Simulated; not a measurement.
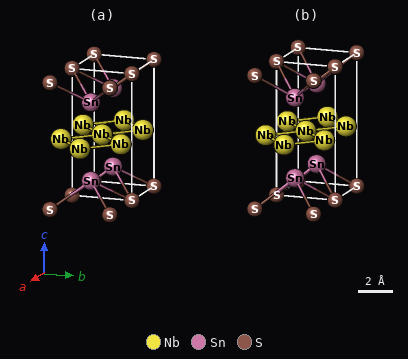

The structure of solid Nb2Sn2S (a generated structure, set up in P4/mmm) before (left) and after (right) a relaxation, at one scale.

A ball-and-stick model of the cell of the calculation, repeated 2 × 1 × 1 with one cell outlined, seen slightly off an axis.

The calculation used an electronic-structure code, DFT PBE, scalar-relativistic, plane waves, PAW.

Input
```yaml
crystal:
  lattice:
    - [3.7779360727, 0.0, 0.0]
    - [0.0, 3.7779360727, 0.0]
    - [0.0, 0.0, 7.7290922566]
  atoms:
    - { symbol: Nb, position: [0.0, 0.5, 0.5] }
    - { symbol: Nb, position: [0.5, 0.0, 0.5] }
    - { symbol: Sn, position: [0.5, 0.5, 0.1905112787] }
    - { symbol: Sn, position: [0.5, 0.5, 0.8094887213] }
    - { symbol: S, position: [0.0, 0.0, 0.0] }
basis:
  ecutwfc: 420
kpoints:
  mp_grid: { grid: [10, 10, 6] }
hamiltonian:
  xc: pbe
scf:
  occupations: { method: gaussian, width: 0.1 }
output:
  forces: true
  stress: true
  eigenvalues: true
  write_density: true
  write_potential: true
  elf: true
  volumetric_format: npy
relax:
  adjacent_minimum: "off"
  f_tol: 0.01
  max_steps: 80
  cell: { stress_tol: 0.05 }
```

Launched with:
```bash
dft run input.yaml --threads 1 --pin off --max-ram 2560MiB --backend cpu --events-out ev --progress --plain --runs-dir out
```

**Summarise the run.**

The largest moves relative to the cell, 0.067 Å, are those of Sn3 and Sn4. Sn3 goes along +c. S and Nb stay in place. The drawn cell changes as follows: a = b 3.778 → 3.703 Å (−2.0 %), c 7.729 → 8.136 Å (+5.3 %); the volume changes by +1.1 %. Near-neighbour distances that change, for instance: Sn3–Sn4 2.945 → 3.234 Å, Nb1–Nb2 2.671 → 2.618 Å, Sn3–S5 3.050 → 3.077 Å. The space group stays P4/mmm (No. 123). Over 4 accepted moves (5 points after the start) the energy falls by 10.7 meV per atom. The largest force component goes from 0.21 to 0.0017 eV/Å. The pressure goes from −0.30 to −0.01 GPa. At 1 point the geometry stayed and the basis and grid were re-selected for the new cell (energy shift of 0.1 meV per atom at most each time).

The PBE cell relaxation behind this (5 atoms in its input) took 1.9 min of wall time on one thread of Arm Neoverse V2, with a peak memory of 0.55 GiB. The host was shared, so the time is rough. The program was a development build.
